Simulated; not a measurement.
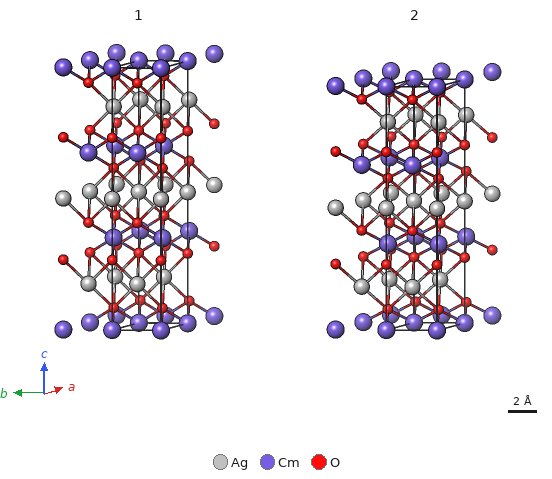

Two geometries of crystalline CmAgO₂ (built on the NaFeO2 type) (coarse preliminary run), drawn at one scale. One is the start of a relaxation, the other its converged end. A ball-and-stick model of the conventional cell (3 times the calculation's cell), repeated 2 × 2 × 1 with one cell outlined, seen from a free direction. Lengths and directions refer to the drawn axes.

Computed with DFT PBE+U, scalar-relativistic, plane waves, PAW. (plane-wave cutoff 420 eV; k-point mesh 6 × 6 × 6; occupations gaussian; smearing width 0.05 eV; U Cm 4.0 eV; collinear spin; cell relaxed at fixed volume; force threshold 0.04 eV/Å; at most 40 steps)

Which one is relaxed?

Answer. Structure 2 is the relaxed one. The largest moves relative to the cell, 0.043 Å, are those of O atoms. Ag and Cm stay in place. The drawn cell changes at constant volume: a = b 3.572 → 3.707 Å (+3.8 %), c 19.454 → 18.068 Å (−7.1 %). Some distances before and after: Ag–O 2.836 → 2.829 Å. Among the angles between lasting bonds that change: O–Cm–O 94.3° → 99.1°, O–Cm–O 85.7° → 80.9°, Cm–O–Cm 94.3° → 99.1°. The space group stays R-3m (No. 166). Over 3 accepted moves (4 points after the start) the energy falls by 48.8 meV per atom. The largest force component goes from 0.6 to 0.0075 eV/Å. Pressure: −6.62 GPa at the start and −7.43 GPa at the end. At 1 point the geometry stayed and the basis and grid were re-selected for the new cell (energy shift of 2.0 meV per atom at most each time). The run may lie on a higher electronic state than the lowest, so the end point isn't shown to be the ground-state structure.

A run of the PBE+U fixed-volume relaxation behind this (4 atoms in its input) needed 20 s of wall time on 2 threads of Arm Neoverse V1, with a peak memory of 0.56 GiB. Command: `dft run input.yaml --threads 2 --pin off --max-ram 3072MiB --backend cpu --events-out ev --progress --plain --runs-dir out`. The host was shared, so the time is rough. The program was a development build.
